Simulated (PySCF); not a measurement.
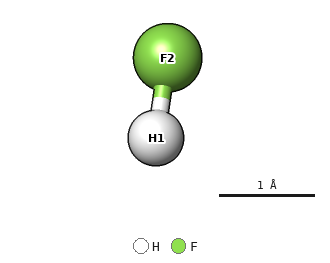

*The structure (ball-and-stick view, seen at an oblique angle; atoms are numbered from 1 in the order of the input).*

**Frequency calculation of HF**

HF, computed with RKS PBE0-D4/def2-TZVP, density fitting (PySCF 2.14.0).

The geometry comes from this level: PBE0-D4/def2-TZVP.

### Input
```python
import json, numpy as np
from pyscf import gto, scf, dft, mp, cc
EV, BOHR = 27.211386245988, 0.529177210903
mol = gto.M(atom="""
H 0.416519 -1.570845 1.248999
F -0.486854 -1.418983 1.334554
""", basis="def2-tzvp", charge=0, spin=0, max_memory=8670, verbose=0)
def mean_field(mol, dm=None):
    mf = dft.RKS(mol, xc="pbe0").density_fit()
    mf.conv_tol = 1e-9; mf.grids.level = 4
    mf.kernel(dm0=dm)
    if not mf.converged: mf = mf.newton().run(mf.mo_coeff, mf.mo_occ)
    assert mf.converged
    return mf
def d4(mol):
    from pyscf.dispersion.dftd4 import DFTD4Dispersion
    real = gto.M(atom=[(mol.atom_pure_symbol(i), mol.atom_coord(i)) for i in range(2)], unit='B', charge=mol.charge, spin=None, basis='def2-svp', verbose=0)
    r = DFTD4Dispersion(real, xc="pbe0", atm=True).get_dispersion(grad=True); return r["energy"], r["gradient"]
def energy_and_gradient(mol, dm=None):
    mf = mean_field(mol, dm); e, g = d4(mol)
    return mf, (mf.e_tot + e) * EV, (mf.nuc_grad_method().kernel()[:2] + g) * EV / BOHR
out = {}
from pyscf.hessian import thermo
mf = mean_field(mol); n = mol.natm; h = mf.Hessian().kernel(); x0 = mol.atom_coords()
for i in range(n):
    for a in range(3):
        g = []
        for s in (1, -1):
            x = x0.copy(); x[i, a] += s * 0.005; g.append(d4(mol.set_geom_(x, unit='B', inplace=False))[1])
        h[i, :, a, :] += (g[0] - g[1]) / 0.01
for i in range(n): h[i, i] -= h[i].sum(0)  # translational sum rule: the analytic Hessian lacks the grid's response
w = thermo.harmonic_analysis(mol, h, imaginary_freq=False)['freq_wavenumber']; r = w[w > 0] * 1.239842e-4; T = [298.15, 498.15, 698.15, 898.15]
print("Vibrations: " + " ".join(f"{a:.2f}" for a in w) + f" cm⁻¹, zero-point energy {r.sum() / 2:.6f} eV")
A = [r.sum() / 2 + 8.617333e-5 * t * np.log(1 - np.exp(-r / 8.617333e-5 / t)).sum() for t in T]
out.update(energy=(mf.e_tot + d4(mol)[0]) * EV, converged=True, hessian=(h.transpose(0, 2, 1, 3).reshape(3 * n, -1) * EV / BOHR**2).round(5).tolist(), temperatures=T, free_energy=A)
out['s2'] = mf.spin_square()[0]; out['nelec'] = mol.nelec
print(f"Total energy {out['energy']:.6f} eV, <S^2> {out['s2']:.4f}")
json.dump(out, open("out.json", "w"), default=float)
```

Run on 4 threads of Arm Neoverse V2, 23 GiB of memory available, shared host.

Launched with:
```bash
OMP_NUM_THREADS=4 python run.py
```

### The program's output
```
Vibrations: 4152.76 cm⁻¹, zero-point energy 0.257438 eV
Total energy -2731.803863 eV, <S^2> 0.0000
```

### Key numbers

- outcome: converged
- total energy: −2731.8039 eV
- wall time: 2.1 s (CPU time 5 s)
- peak memory: 0.42 GiB
